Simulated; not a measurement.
# H3InO3: molecular dynamics, part 2 of 2

Purpose: to follow the molecule's vibrations and see whether its bonds hold. The start is relaxed first. Runs: 150 steps of 0.25 fs under a Langevin thermostat, set from 300 K to 600 K by a schedule; 150 steps of 0.5 fs under a Langevin thermostat at 1000 K.

RKS B3LYP/def2-SVP. Earlier steps stand in the parts before.

### Step 6. Positions and forces

Extended XYZ, with forces in eV/Å:

```xyz
7
time_fs=4.8 T=251 dE=0.0465
In    0.063   -0.284    0.115    0.364   -0.051   -0.615
O    -0.084   -0.039    2.065   -0.219    0.039    0.902
H    -0.940   -0.144    2.521    0.368    0.028   -0.500
O     1.908   -0.287   -0.722   -0.555   -0.083   -0.135
H     1.808   -0.470   -1.677    0.055    0.092    0.377
O    -1.495   -0.466   -1.143    0.266   -0.016   -0.167
H    -2.328   -0.556   -0.670   -0.278   -0.008    0.138
7
time_fs=9.5 T=152 dE=0.1240
In    0.061   -0.289    0.116    0.736   -0.115   -1.052
O    -0.084   -0.019    2.039    0.783    0.361    0.790
H    -0.825   -0.232    2.599   -0.599   -0.201    0.001
O     1.916   -0.274   -0.750   -0.775    0.097    0.935
H     1.788   -0.486   -1.677   -0.022   -0.092   -0.554
O    -1.501   -0.451   -1.130   -0.303   -0.135    0.028
H    -2.322   -0.625   -0.639    0.180    0.083   -0.148
7
time_fs=14.0 T=117 dE=0.1759
In    0.059   -0.295    0.116    0.926   -0.184   -1.354
O    -0.078   -0.009    2.023   -0.163    0.121    1.889
H    -0.759   -0.328    2.648    0.335    0.125   -0.792
O     1.913   -0.263   -0.769   -0.962   -0.258   -0.367
H     1.791   -0.523   -1.714    0.097    0.267    0.824
O    -1.509   -0.437   -1.115    0.007   -0.070   -0.286
H    -2.309   -0.665   -0.629   -0.240   -0.002    0.086
7
time_fs=18.8 T=186 dE=0.1406
In    0.059   -0.304    0.112    0.807   -0.137   -1.215
O    -0.069    0.002    2.030    0.889    0.729    0.570
H    -0.692   -0.431    2.596   -0.771   -0.525    0.359
O     1.899   -0.253   -0.782   -0.711    0.126    1.004
H     1.808   -0.526   -1.696   -0.094   -0.124   -0.569
O    -1.527   -0.425   -1.105   -0.449   -0.265    0.038
H    -2.329   -0.725   -0.636    0.329    0.196   -0.186
7
time_fs=23.5 T=306 dE=0.0959
In    0.061   -0.315    0.109    0.272    0.009   -0.923
O    -0.049    0.016    2.053   -0.701   -0.683    1.139
H    -0.702   -0.574    2.511    0.715    0.736   -0.547
O     1.878   -0.256   -0.786   -0.473   -0.122    0.005
H     1.800   -0.530   -1.717   -0.024    0.119    0.253
O    -1.556   -0.413   -1.102   -0.019   -0.237    0.123
H    -2.340   -0.801   -0.673    0.230    0.180   -0.050
7
time_fs=28.0 T=287 dE=0.1402
In    0.062   -0.329    0.107   -0.054    0.354   -0.574
O    -0.030    0.033    2.090    0.446    0.187   -0.621
H    -0.656   -0.635    2.354   -0.630   -0.443    0.774
O     1.860   -0.266   -0.790   -0.218   -0.017    0.289
H     1.786   -0.495   -1.725   -0.047   -0.015   -0.174
O    -1.583   -0.402   -1.102    0.564   -0.092    0.180
H    -2.354   -0.813   -0.691   -0.062    0.025    0.127
7
time_fs=32.8 T=189 dE=0.2352
In    0.063   -0.344    0.105   -0.532    0.545   -0.337
O    -0.012    0.044    2.116   -0.528   -1.059   -0.845
H    -0.624   -0.703    2.309    0.273    0.613    0.654
O     1.845   -0.279   -0.790    0.055   -0.085   -0.328
H     1.795   -0.431   -1.752   -0.076    0.047    0.344
O    -1.609   -0.398   -1.105    1.170    0.107    0.177
H    -2.377   -0.820   -0.716   -0.363   -0.167    0.335
7
time_fs=37.5 T=334 dE=0.2055
In    0.059   -0.354    0.099   -1.154    0.451    0.216
O    -0.003    0.044    2.134   -0.137   -0.651   -1.128
H    -0.550   -0.694    2.457    0.049    0.243    0.300
O     1.832   -0.299   -0.789    0.266    0.022    0.228
H     1.801   -0.369   -1.749   -0.133   -0.046   -0.270
O    -1.630   -0.403   -1.120    0.786   -0.154    0.529
H    -2.442   -0.776   -0.737    0.323    0.136    0.125
```

On run 1: Under a schedule from 300 to 600 K over 38 fs, the atoms average 260 K over the last tenth of the run. Such a rate, of order 10^16 K/s, is far beyond any furnace or quench, and the atoms lag the set-point. The bonds all hold.

### Step 7. Run 2

150 steps of 0.5 fs under a Langevin thermostat at 1000 K, starting from the last frame of an earlier run, with new velocities.

input.yaml

```yaml
crystal:
  periodic: [false, false, false]
  atoms:
    - { symbol: In, position_ang: [0.059245, -0.354542, 0.098549] }
    - { symbol: O, position_ang: [-0.002696, 0.043695, 2.133727] }
    - { symbol: H, position_ang: [-0.550413, -0.693892, 2.456775] }
    - { symbol: O, position_ang: [1.832196, -0.299172, -0.789281] }
    - { symbol: H, position_ang: [1.800864, -0.368714, -1.748662] }
    - { symbol: O, position_ang: [-1.629676, -0.402949, -1.120308] }
    - { symbol: H, position_ang: [-2.441984, -0.776506, -0.736818] }
basis:
  gaussian: { orbitals: def2-SVP }
hamiltonian:
  xc: b3lyp
md:
  timestep: 0.5
  n_steps: 150
  ensemble: nvt_langevin
  temperature: 1000.0
  initial_velocities: maxwell_boltzmann
  seed: 267479
  friction: 0.05
```

The run is started by

```sh
> dft run input.yaml --threads 2 --pin off --max-ram 3072MiB --backend cpu --events-out ev --progress --plain --runs-dir out
```

Log, shortened:

```text
Warning: RAYON_NUM_THREADS=2 ignored (pool sized by the plan → 2); use --threads N
[...]
Functional definition: B3LYP
[...]
945 factors; integrals over basis functions are off by at most 2.3e-4 eV
[...]
mean field -11360.96599830 eV, -417.5077996984 hartree, gradient 5.5e-6 eV, S^2 0.000000; 0 other end points of the search recorded, 0 dependent functions left out
[...]
reference -11360.96625968 eV, -417.5078093039 hartree; 24, 24 occupied and 59, 59 virtual orbitals, 945 factors
md step     0: t =     0.00 fs  T =   857.1 K  F+E_penalty+E_count = -11360.96599830 eV  E_kin = 0.775560 eV  (27 SCF iters)
[...]
md step    19: t =     9.50 fs  T =  1135.9 K  F+E_penalty+E_count = -11360.78486474 eV  E_kin = 1.027827 eV  (32 SCF iters)
[...]
md step    38: t =    19.00 fs  T =   612.4 K  F+E_penalty+E_count = -11360.86182370 eV  E_kin = 0.554110 eV  (27 SCF iters)
[...]
md step    57: t =    28.50 fs  T =   429.5 K  F+E_penalty+E_count = -11360.76776186 eV  E_kin = 0.388608 eV  (33 SCF iters)
[...]
md step    74: t =    37.00 fs  T =   999.2 K  F+E_penalty+E_count = -11360.73296269 eV  E_kin = 0.904132 eV  (26 SCF iters)
md step    75: t =    37.50 fs  T =   976.9 K  F+E_penalty+E_count = -11360.76265017 eV  E_kin = 0.883925 eV  (27 SCF iters)
```

### Step 8. The output, continued: dynamics from the last frame of an earlier run

Output, continued, shortened:

```text
md step    76: t =    38.00 fs  T =   896.9 K  F+E_penalty+E_count = -11360.77814817 eV  E_kin = 0.811547 eV  (27 SCF iters)
[...]
md step    94: t =    47.00 fs  T =   340.9 K  F+E_penalty+E_count = -11360.80561971 eV  E_kin = 0.308411 eV  (26 SCF iters)
[...]
md step   112: t =    56.00 fs  T =   891.8 K  F+E_penalty+E_count = -11361.03581609 eV  E_kin = 0.806929 eV  (26 SCF iters)
[...]
md step   130: t =    65.00 fs  T =   678.7 K  F+E_penalty+E_count = -11360.90607062 eV  E_kin = 0.614132 eV  (26 SCF iters)
[...]
md step   148: t =    74.00 fs  T =   740.4 K  F+E_penalty+E_count = -11360.83604527 eV  E_kin = 0.669911 eV  (26 SCF iters)
[...]
md step   149: t =    74.50 fs  T =   831.5 K  F+E_penalty+E_count = -11360.90734254 eV  E_kin = 0.752377 eV  (26 SCF iters)
[...]
md step   150: t =    75.00 fs  T =   730.3 K  F+E_penalty+E_count = -11360.93709465 eV  E_kin = 0.660748 eV  (26 SCF iters)
Total energy: -11360.93735922 eV, -417.5067472313 hartree
Atom 0 at    -0.140783    -0.316631     0.109207 Å, force    -0.495663     0.045899    -0.583904 eV/Å
Atom 1 at    -0.048165    -0.042556     2.103127 Å, force    -0.174088     0.066830    -0.318818 eV/Å
Atom 2 at    -0.342865    -0.875923     2.484059 Å, force    -0.121193    -0.239972     0.468645 eV/Å
Atom 3 at     1.672082    -0.530707    -0.705433 Å, force     0.016673    -0.144518     0.261491 eV/Å
Atom 4 at     1.750689     0.144765    -1.381670 Å, force     0.230012     0.207165    -0.550577 eV/Å
Atom 5 at    -1.698491    -0.370334    -1.241062 Å, force    -0.181691     0.252308     1.263951 eV/Å
Atom 6 at    -2.531756    -0.167931    -0.746688 Å, force     0.725950    -0.187713    -0.540789 eV/Å
Dipole moment:    -0.451473     0.014680     0.122468 e Å
```

It took 3.8 min on 2 threads of Arm Neoverse V2, shared host; peak memory 0.16 GiB.

### Step 9. The trajectory

The trajectory, every 11 steps (energies from step 0):

```
time (fs)  T (K)  potential energy change (meV/atom)
      0.0    857                                 0.0
      5.5   1008                                23.4
     11.0   1115                                47.9
     16.5    823                                10.2
     22.0    590                                15.9
     27.5    499                                21.9
     33.0    664                                27.4
     38.5    724                                27.2
     44.0    418                                33.2
     49.5    436                                28.0
     55.0    817                                 4.9
     60.5   1133                                 8.4
     66.0    930                                -5.7
     71.5    772                                 6.4
     75.0    730                                 4.1
```

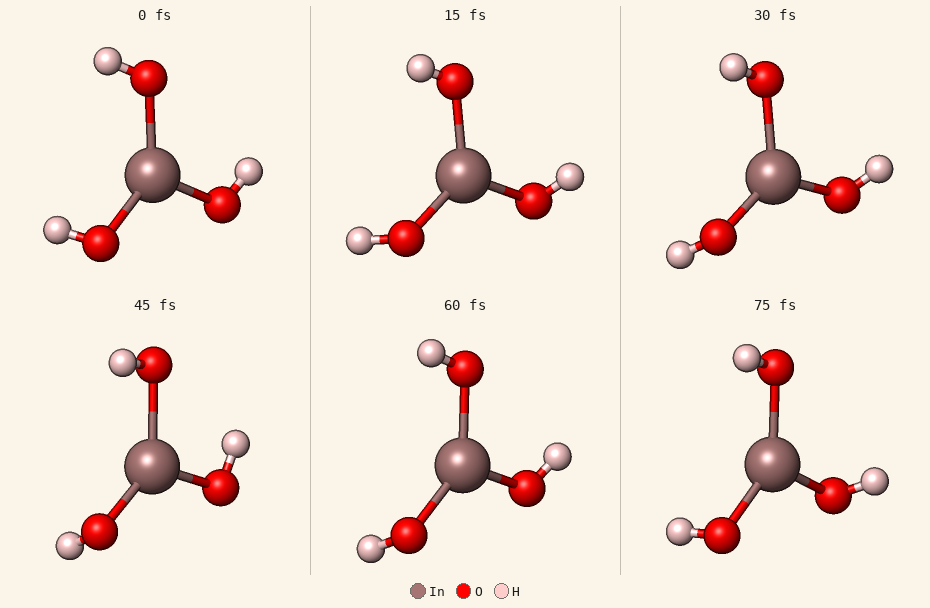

The system at six times, viewed from a chosen angle. Sticks join atoms within a bonding distance in each frame.

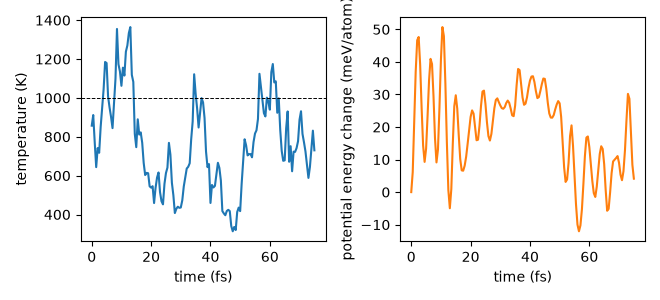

Traces against time; each panel has its own scale. The dashed line is the set temperature.

### Step 10. Positions and forces

Positions (Å) and forces (eV/Å):

```xyz
7
time_fs=9.5 T=1136 dE=0.1811
In    0.040   -0.319    0.103    0.333    0.117    0.073
O    -0.067   -0.036    2.141    0.838    1.481   -1.781
H    -0.396   -0.809    2.548   -0.740   -1.662    0.914
O     1.849   -0.309   -0.861   -0.459    0.590   -0.680
H     1.882    0.080   -1.781   -0.402   -0.611    1.371
O    -1.574   -0.512   -1.097   -2.352   -0.966    0.881
H    -2.486   -0.851   -0.720    2.782    1.052   -0.779
7
time_fs=19.0 T=612 dE=0.1042
In    0.024   -0.299    0.103    0.033   -0.746   -0.509
O    -0.121   -0.133    2.042    0.113    1.252    0.419
H    -0.255   -0.861    2.629   -0.155   -0.978    0.457
O     1.765   -0.358   -0.907   -0.620    1.065   -0.461
H     1.523    0.324   -1.583    0.752   -0.713    0.164
O    -1.563   -0.601   -1.082   -1.468    0.126    0.674
H    -2.428   -0.569   -0.576    1.346   -0.005   -0.744
7
time_fs=28.0 T=407 dE=0.1806
In    0.025   -0.308    0.106   -1.684   -0.602   -1.626
O    -0.089   -0.139    2.002   -0.155    1.622    0.909
H    -0.083   -0.795    2.670    0.046   -1.269    0.846
O     1.645   -0.328   -0.946    1.497    0.435   -1.110
H     1.615    0.147   -1.801   -0.129   -0.385    0.491
O    -1.590   -0.606   -1.130   -1.082    0.479    1.319
H    -2.454   -0.454   -0.634    1.508   -0.280   -0.829
7
time_fs=37.5 T=977 dE=0.2033
In    0.018   -0.335    0.109   -3.434   -0.258   -0.409
O    -0.076   -0.057    2.044   -0.612    2.083   -0.383
H     0.102   -0.840    2.506    0.493   -2.041    1.365
O     1.595   -0.318   -0.917    2.547    0.126   -1.831
H     1.410   -0.255   -1.869    0.127   -0.091    0.191
O    -1.592   -0.565   -1.245    0.015    0.286    1.798
H    -2.419   -0.489   -0.697    0.864   -0.104   -0.732
7
time_fs=47.0 T=341 dE=0.1604
In   -0.009   -0.343    0.108   -1.824    0.082   -0.299
O    -0.087   -0.019    2.092   -0.124   -0.343   -0.123
H     0.137   -0.872    2.504   -0.013    0.210    0.143
O     1.667   -0.370   -0.895    0.394   -0.172   -1.130
H     1.268   -0.505   -1.781    0.798    0.058    0.086
O    -1.574   -0.517   -1.339    1.761    0.101    1.226
H    -2.299   -0.364   -0.734   -0.992    0.064    0.097
7
time_fs=56.0 T=892 dE=-0.0698
In   -0.055   -0.320    0.118   -0.455   -0.069   -0.055
O    -0.079   -0.036    2.141   -0.272    0.376   -0.900
H     0.107   -0.859    2.597    0.149   -0.438    0.195
O     1.670   -0.449   -0.882   -0.141   -0.038   -0.959
H     1.429   -0.518   -1.840    0.340    0.044    0.911
O    -1.575   -0.478   -1.276    0.462    0.128    1.054
H    -2.396   -0.454   -0.757   -0.083   -0.003   -0.246
7
time_fs=65.5 T=844 dE=0.0048
In   -0.113   -0.313    0.110   -0.626    0.029    0.501
O    -0.053   -0.055    2.139   -0.053    2.034   -1.915
H    -0.095   -0.854    2.610   -0.105   -2.093    1.119
O     1.615   -0.552   -0.806    0.861    0.280   -0.814
H     1.704   -0.200   -1.719   -0.303   -0.340    0.719
O    -1.628   -0.396   -1.230    0.852   -0.005   -0.002
H    -2.508   -0.315   -0.870   -0.626    0.094    0.392
7
time_fs=75.0 T=730 dE=0.0289
In   -0.141   -0.317    0.109   -0.496    0.046   -0.584
O    -0.048   -0.043    2.103   -0.174    0.067   -0.319
H    -0.343   -0.876    2.484   -0.121   -0.240    0.469
O     1.672   -0.531   -0.705    0.017   -0.144    0.262
H     1.751    0.145   -1.382    0.230    0.207   -0.551
O    -1.698   -0.370   -1.241   -0.182    0.252    1.264
H    -2.532   -0.168   -0.747    0.726   -0.188   -0.541
```

Reading of run 2. Against a set 1000 K the second half averages 721 K with a spread of 213 K; 15 meV/atom has gone into potential energy, and a thermostat that acts over some 20 fs has not made it up in 75 fs. The bonding pattern survives the run.

### Step 11. Outcome

This closing draws on all 2 parts.

| quantity | value |
| --- | --- |
| relaxation of the start | 7 moves, 0.335 eV lower |
| run 1: length | 150 steps of 0.25 fs |
| run 1: temperature, first and last step | 257 and 334 K |
| run 1: temperature, second half | mean 256 K, from 162 to 342 K |
| run 1: potential energy, second half | +23 meV/atom from this run's first step |
| run 1: bonds formed or broken | 0 |
| run 2: length | 150 steps of 0.5 fs |
| run 2: temperature, first and last step | 857 and 730 K |
| run 2: temperature, second half | mean 721 K, from 314 to 1174 K |
| run 2: potential energy, second half | +15 meV/atom from this run's first step |
| run 2: bonds formed or broken | 0 |

What this shows: Mean temperatures of the second halves: 256 K, 721 K. No bond formed or broke in any run. A run of 75 fs with 7 atoms shows the motion but fixes no equilibrium value. The nuclei move classically, without zero-point motion, which matters most for hydrogen.
